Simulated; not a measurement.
The input:

```
crystal:
  lattice:
    - [2.8778566568, 0.0, 0.0]
    - [-1.4389283284, 2.4922969733, 0.0]
    - [0.0, 0.0, 8.3317395451]
  atoms:
    - { symbol: Ti, position: [0.3333333333, 0.6666666667, 0.8402984217] }
    - { symbol: Ti, position: [0.3333333333, 0.6666666667, 0.1597015783] }
    - { symbol: W, position: [0.3333333333, 0.6666666667, 0.5] }
    - { symbol: "N", position: [0.0, 0.0, 0.6609155551] }
    - { symbol: "N", position: [0.0, 0.0, 0.0] }
    - { symbol: "N", position: [0.0, 0.0, 0.3390844449] }
basis:
  ecutwfc: 420
kpoints:
  mp_grid: { grid: [18, 18, 6] }
  band_path:
    path:
      - [[0.0, 0.0, 0.0], [0.5, 0.0, 0.0], [0.33333333, 0.33333333, 0.0], [0.0, 0.0, 0.0], [0.0, 0.0, 0.5], [0.5, 0.0, 0.5], [0.33333333, 0.33333333, 0.5], [0.0, 0.0, 0.5]]
      - [[0.5, 0.0, 0.5], [0.5, 0.0, 0.0]]
      - [[0.33333333, 0.33333333, 0.5], [0.33333333, 0.33333333, 0.0]]
    npoints: 14
hamiltonian:
  xc: pbe
scf:
  occupations: { method: gaussian, width: 0.1 }
  n_extra_bands: 15
output:
  forces: true
  stress: true
  eigenvalues: true
  populations: true
  dos: { projected: true, de: 0.02, nscf_kmesh: { grid: [22, 22, 8] } }
  bader: true
  write_density: true
  write_potential: true
  elf: true
  volumetric_format: npy
```

Launched with:
```bash
dft run input.yaml --threads 1 --pin off --max-ram 2560MiB --backend cpu --events-out ev --progress --plain --runs-dir out
```

Predict the main features of the band structure and density of states. The path is Γ–M–K–Γ–A–L–H–A|L–M|H–K.

A metal: 2 bands cross the Fermi level along this path. The density of states at the Fermi level isn't well fixed here: it changes fast, and within 0.3 eV it runs from 1.6 to 4.4 per eV and cell. By projected weight, the states within 0.3 eV of the Fermi level are Ti (85 %). The tallest peak in the window is at 3.4 eV; by projected weight it is Ti (65 %), N (15 %) and W (15 %).

The structure is an invented one, so it need not be a known or stable phase. The electron count is odd and the run has no spin polarisation, so a magnetic state may lie lower. Spin-orbit coupling is left out, which matters for W.

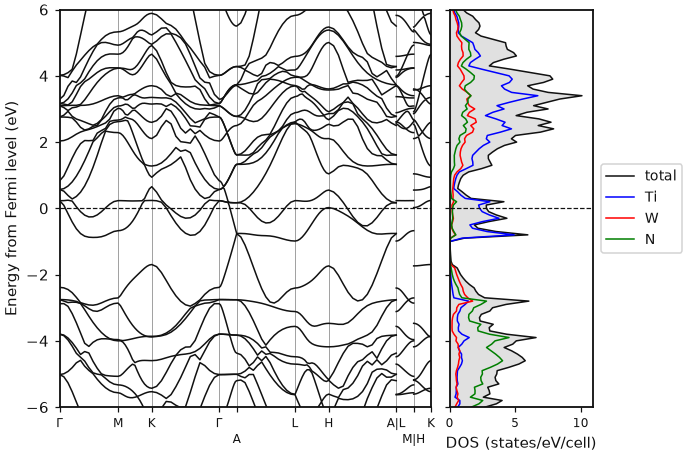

Band structure and density of states. Energies are counted from the Fermi level. The partial curves are projected on Löwdin-orthogonalised atomic shells.

The PBE single point behind this (6 atoms in its input) needed 2.6 min of wall time on one thread of Arm Neoverse V1, with a peak memory of 0.66 GiB. The host was shared, and the program was a development build.
